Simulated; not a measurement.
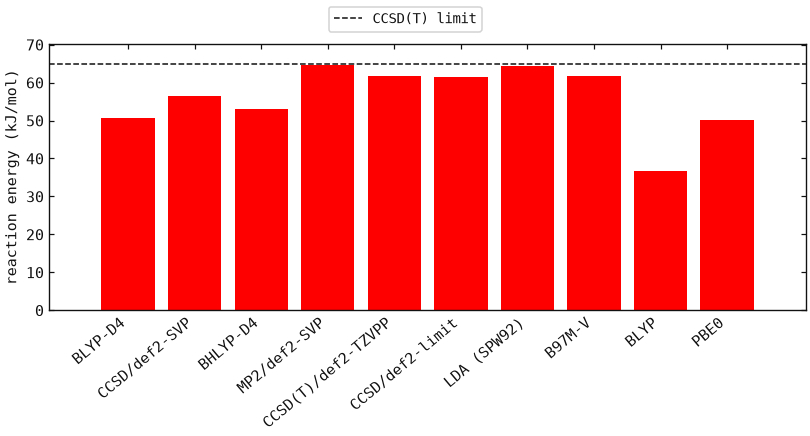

Electronic reaction energy of C₄H₃F₇ (FC(F)C(F)(F)CC(F)(F)F) + H₂O (O) → C₂H₃F₃O (OCC(F)(F)F) + C₂H₂F₄ (FC(F)C(F)F) (SMILES in brackets) at several levels (functionals in def2-TZVPP unless a basis is named), isolated molecules at PBE0-D4 triple-zeta geometries, minima by their frequencies, no zero-point or thermal terms. The line is frozen-core CCSD(T) at the basis limit (MP2 extrapolated from triple and quadruple zeta, plus CCSD(T) less MP2 in a smaller set). No dispersion term is added to BLYP and PBE0. The distance of CCSD/def2-SVP, MP2/def2-SVP and CCSD(T)/def2-TZVPP to the limit includes basis error.

**What do zero-point energy and temperature add?**

Zero-point change 8.9 kJ/mol; at 298.15 K and 1 bar the CCSD(T) limit plus thermal terms gives an enthalpy of reaction of 69.6 and a free energy of 63.4 kJ/mol (harmonic PBE0-D4 modes, ideal gas).

**Give the values.**

```
             level  kJ/mol  less CCSD(T) limit
           BLYP-D4    50.7               −14.2
     CCSD/def2-SVP    56.4                −8.5
          BHLYP-D4    53.0               −11.9
      MP2/def2-SVP    64.5                −0.4
CCSD(T)/def2-TZVPP    61.8                −3.1
   CCSD/def2-limit    61.4                −3.4
       LDA (SPW92)    64.4                −0.4
            B97M-V    61.8                −3.1
              BLYP    36.7               −28.2
              PBE0    50.0               −14.9
     CCSD(T) limit    64.9                 0.0
```

Caveats: one conformer of each flexible molecule.
